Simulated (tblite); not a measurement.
# Frequency calculation, with input and output: C$_{4}$H$_{9}$O$_{3}$Si

The run: frequency calculation of C$_{4}$H$_{9}$O$_{3}$Si, multiplicity 2, SMILES CCOC(=O)[CH]O[SiH3]. Method and program: GFN2-xTB harmonic vibrations, gas phase (tblite 0.8.0).

It belongs to a series of runs on one base structure; here: H removed from sp3 C.

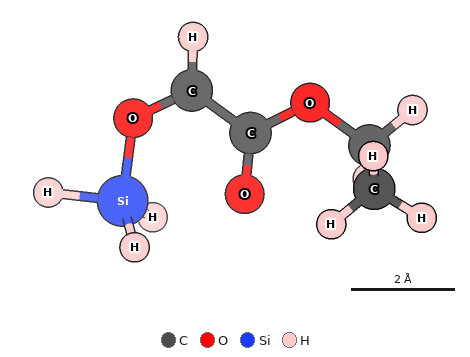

The structure as given in the input (ball-and-stick view, seen at a tilt). Bond lengths as drawn: C–C 1.41 to 1.52 Å, C–H 1.08 to 1.10 Å, C–O 1.24 to 1.43 Å, H–Si 1.45 to 1.47 Å and O–Si 1.68 Å.

**Summary**

```tsv
quantity	value
outcome	converged
total energy	−737.5411 eV
zero-point energy	77.1270 kcal/mol
hardware	1 CPU thread, shared host
peak memory	0.18 GiB
```

**The input**
```
{"job": {"kind": "ir", "xc": "GFN2-xTB", "basis": "xTB"}, "charge": 0, "multiplicity": 2}
C     -2.546693     0.670437     0.119086
C     -1.975067    -0.485592    -0.690067
O     -0.947579    -1.174430     0.023274
C      0.259372    -0.588476     0.040250
O      0.527835     0.471279    -0.539986
C      1.265094    -1.264863     0.769342
O      2.452184    -0.728367     0.798040
Si     2.865892     0.708601     0.029938
H     -1.778792     1.421859     0.284936
H     -2.907544     0.314038     1.081130
H     -3.370313     1.122502    -0.425962
H     -2.735298    -1.245316    -0.882913
H     -1.567019    -0.116551    -1.636957
H      1.102325    -2.190241     1.298123
H      2.229211     1.867840     0.635707
H      2.865194     0.591354    -1.419685
H      4.254200     0.637957     0.505834
```

The first line tells a small driver script what to run in tblite; the rest is the geometry in Å.

Run as:
```bash
OMP_NUM_THREADS=1 python <driver script> task.json out
```

**Log**
```
mode    cm-1     km/mol
  1      57.2      0.21
  2      80.1      2.06
  3     107.0     16.85
  4     126.3      7.84
  5     201.7     21.85
  6     252.8      7.38
  7     271.0     36.40
  8     322.5      1.36
  9     346.6      8.08
 10     410.4      8.04
 11     503.8      2.75
 12     570.4     37.74
 13     607.6     66.20
 14     635.0     79.08
 15     643.4     46.42
 16     675.7     76.83
 17     707.0     11.47
 18     747.9    170.95
 19     827.0     14.20
 20     866.2    277.72
 21     874.3    135.14
 22     919.0      3.90
 23     999.1     25.78
 24    1074.0     38.16
 25    1097.9     29.07
 26    1157.3      5.32
 27    1170.2    128.07
 28    1250.4    426.90
 29    1258.3     40.42
 30    1322.0      4.50
 31    1397.8      7.81
 32    1435.4     22.79
 33    1451.6     53.92
 34    1478.8      4.02
 35    1488.8      3.41
 36    1599.3    177.00
 37    2221.1    367.46
 38    2318.5     89.24
 39    2323.2    296.25
 40    2939.9     17.24
 41    2980.6     21.24
 42    3042.7     21.58
 43    3050.4     12.00
 44    3053.1     26.88
 45    3088.2     10.59
```

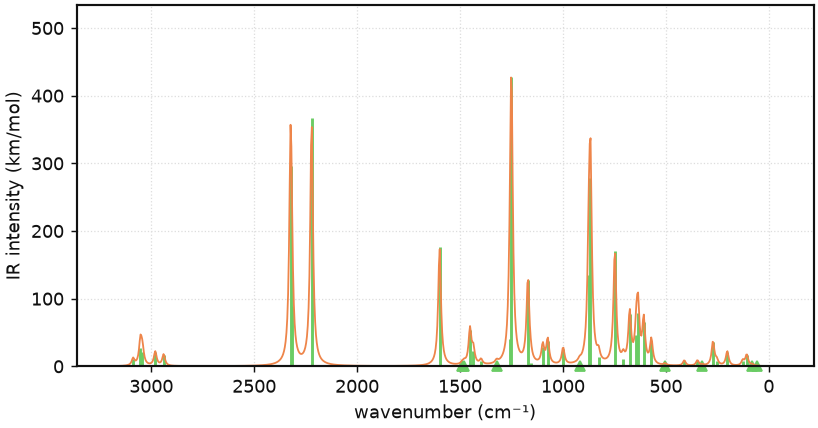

Harmonic infrared spectrum, unscaled: sticks (degenerate modes added up, dark ones marked on the axis) with a Lorentzian envelope of 16 cm⁻¹ full width, scaled to the tallest stick. 45 modes from 57 to 3088 cm⁻¹, none imaginary. The strongest line is at 1250 cm⁻¹ (427 km/mol).

Timing: the GFN2-xTB harmonic vibrations run behind this (17 atoms in its input) took 0.46 s on one thread of Arm Neoverse V2. The machine was shared with other jobs.
